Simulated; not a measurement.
# C2H6AlCl2N (SMILES C[N](C)[Al]([Cl])[Cl]): what the fields show

```yaml
atoms:
  - { symbol: C, position_ang: [-1.2951, -0.5080, -0.3008] }
  - { symbol: N, position_ang: [0.0116, 0.0255, 0.0112] }
  - { symbol: C, position_ang: [1.0585, -0.9642, -0.1061] }
  - { symbol: Al, position_ang: [0.2955, 1.6908, 0.4809] }
  - { symbol: Cl, position_ang: [2.2264, 2.3486, 0.9117] }
  - { symbol: Cl, position_ang: [-1.2946, 3.0327, 0.6143] }
  - { symbol: H, position_ang: [-1.5576, -1.3353, 0.3722] }
  - { symbol: H, position_ang: [-1.3314, -0.8951, -1.3280] }
  - { symbol: H, position_ang: [-2.0644, 0.2604, -0.2042] }
  - { symbol: H, position_ang: [1.1109, -1.3683, -1.1261] }
  - { symbol: H, position_ang: [2.0322, -0.5337, 0.1348] }
  - { symbol: H, position_ang: [0.8850, -1.8089, 0.5741] }
```

Geometry: PBE0-D4/def2-TZVP.

Theory: RKS PBE0-D4/def2-TZVPP.

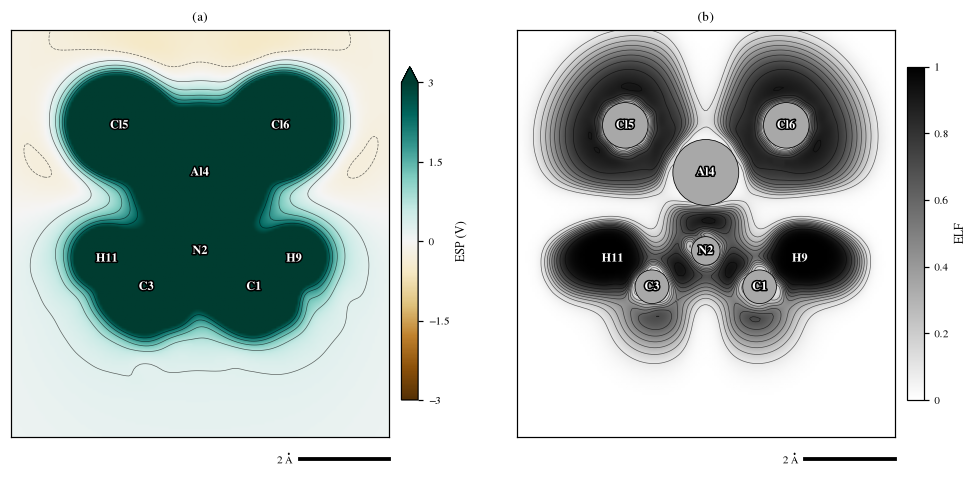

Figure 1. (a) electrostatic potential; (b) electron localisation function on the plane of atoms C1, N2 and Al4. Grey discs cover the atomic cores in the ELF map.

> Interpret the plot.

The section cuts through C, N, Al, Cl and H sites. C–N (1.45 Å): the ELF peaks at about 0.90 between the atoms (a covalent bond). Al–N (1.75 Å): the ELF peaks at about 0.90 between the atoms: a short, strongly polar bond. Al–Cl (2.08 Å): the ELF peaks at about 0.85 in the valence shell of Cl, 0.9 Å from its nucleus, and is about 0.80 at the midpoint. C–H (1.09 Å): the ELF climbs to about 1 towards the hydrogen, as it does in any bond to H; an ordinary covalent bond to hydrogen. The ELF also peaks beside Cl5 and Cl6, away from the bonds: lone-pair regions. In this plane, outside the dense part of the molecule, the potential is most negative (−0.5 V) near Cl5 and Cl6.

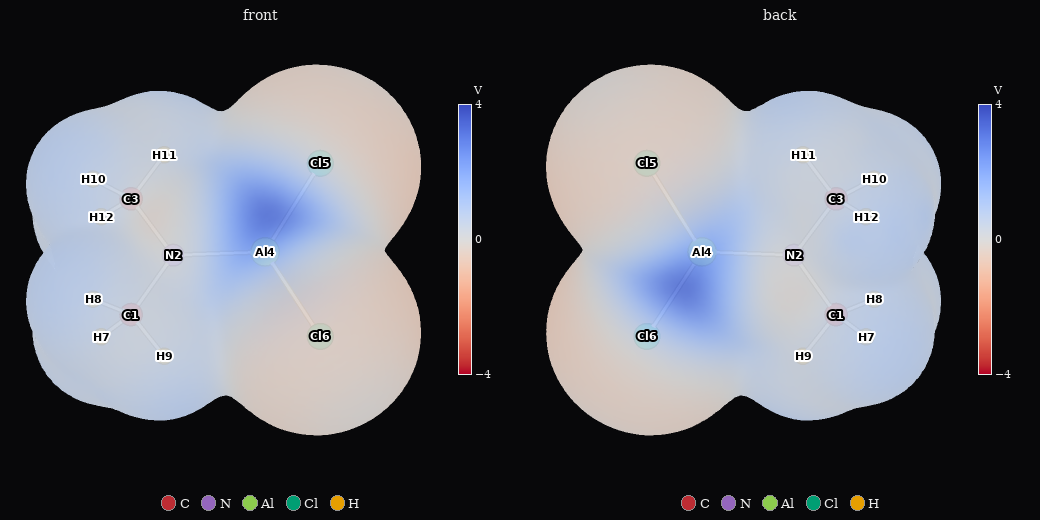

Figure 2. The electrostatic potential painted on the density surface at 0.002 e/bohr³, seen from the front and from behind; the colour scale runs from red (negative) to blue (positive).

> Which sites attract a positive test charge, and which a negative one?

A positive charge is drawn to the negative regions and a negative charge to the positive ones. The most negative region (about −0.5 V) lies over Cl5 and Cl6, the most positive (about +2.9 V) over Al4.

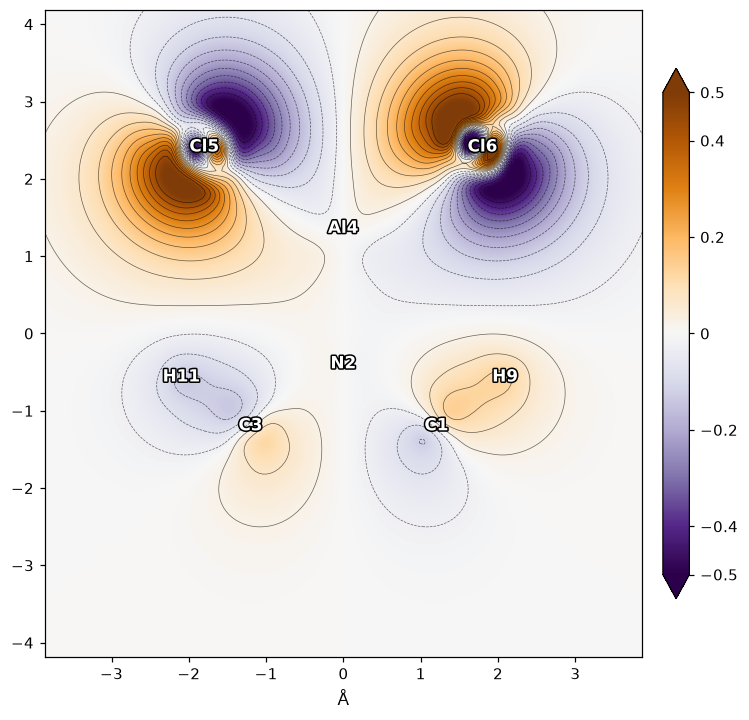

Figure 3. The HOMO−1 on the plane of atoms N2, C3 and H11 (values in Å⁻³ᐟ²; the overall sign is arbitrary).

> What is the character of this orbital?

Its weight (Hirshfeld) is mainly on Cl5 (about 45 %) and Cl6 (about 45 %); largely a combination of lone pairs on Cl5 and Cl6. Its energy is −9.14 eV.

The PBE0-D4/def2-TZVPP single point behind this (12 atoms in its input) took 3 s of wall time on 4 threads of Intel Xeon 6975P-C. Command: `dft run in.yaml --threads 4 --pin off --events-out ev --progress --plain --max-ram 11315MiB`. The host was shared, so the time is rough. The program was a development build.
